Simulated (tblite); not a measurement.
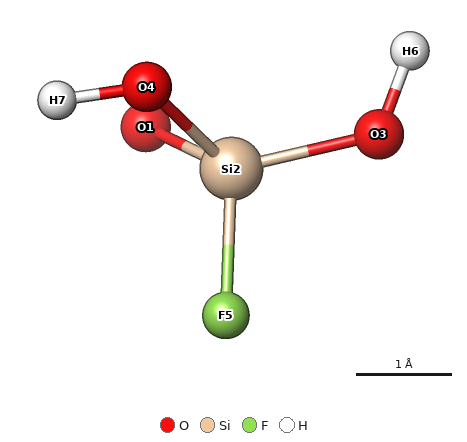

Fig. 1: The input geometry (ball-and-stick view, seen at a tilt; atoms are numbered from 1 in the order of the input).

Run report: SiH2O3F, polarizability calculation

- system: SiH2O3F, multiplicity 2, SMILES [O][Si](O)(O)F
- method: GFN2-xTB, U-SCC (tblite 0.8.0)

The geometry comes from this level: GFN2-xTB.

The input (calc.py):
```python
# GFN2-xTB finite-field polarizability
import json
import numpy as np
from tblite.interface import Calculator
from tblite.library import ffi
from tblite.interface import symbols_to_numbers

symbols = list(map(str, np.loadtxt("geom.xyz", skiprows=2, usecols=0, dtype=str, ndmin=1)))
numbers = np.array(symbols_to_numbers(symbols))
positions = np.loadtxt("geom.xyz", skiprows=2, usecols=(1, 2, 3), ndmin=2) / 0.5291772

def dipole(field):
    calc = Calculator("GFN2-xTB", numbers, positions, charge=0, uhf=1)
    calc.set("verbosity", 0)
    calc.set("accuracy", 0.01)
    calc.add("spin-polarization", 1.0)
    calc.add("electric-field", ffi.new("double[3]", list(field)))
    return calc.singlepoint()

F = 0.001  # field step, atomic units
result = dipole([0.0, 0.0, 0.0])
alpha = np.array([(dipole(F * v).get('dipole') - dipole(-F * v).get('dipole')) / (2 * F) for v in np.eye(3)])
print(f"E = {result.get('energy'):.8f} Eh")
print("polarizability tensor (bohr^3)")
for row in alpha:
    print("".join(f"{v:12.4f}" for v in row))
w = np.linalg.eigvalsh((alpha + alpha.T) / 2)
print("principal values", np.round(w, 3), " isotropic %.3f" % w.mean())
out = {k: np.asarray(result.get(k)).tolist() for k in ("energy", "gradient", "charges", "dipole", "orbital-energies", "orbital-occupations")}
out.update(symbols=symbols, positions=(positions * 0.529177210903).tolist(), alpha=alpha.tolist())
json.dump(out, open("results.json", "w"))
```

File geom.xyz:
```
7
start geometry
O     -1.138010    -1.164950    -0.412820
Si    -0.297340     0.014710     0.215600
O      0.789810    -0.195200     1.369800
O      0.438260     0.391390    -1.220090
F     -1.136450     1.271140     0.713570
H      1.441800    -0.888500     1.324940
H     -0.098070     0.571420    -1.990990
```

Hardware: 1 thread of Intel Xeon @ 2.70GHz, 189 GiB of memory available, shared host.

Launched with:
```bash
python calc.py
```

What the program printed:
```
E = -19.77075157 Eh
polarizability tensor (bohr^3)
     26.3877      7.8227     -4.6158
      7.8227     25.2122     -8.1436
     -4.6148     -8.1437     24.9806
principal values [16.106 21.136 39.338]  isotropic 25.527
```

Results in brief:

| quantity | value |
| --- | --- |
| outcome | converged |
| total energy | −19.770752 hartree |
| basis functions | 27 |
| largest force | 0.285 eV/Å |
| dipole moment | 2.50 D |
| peak memory | 0.067 GiB |

The tblite run behind this (7 atoms in its input) needed 0.22 s (wall time) on one thread of Intel Xeon at 2.7 GHz. The machine was shared, so the time is rough.
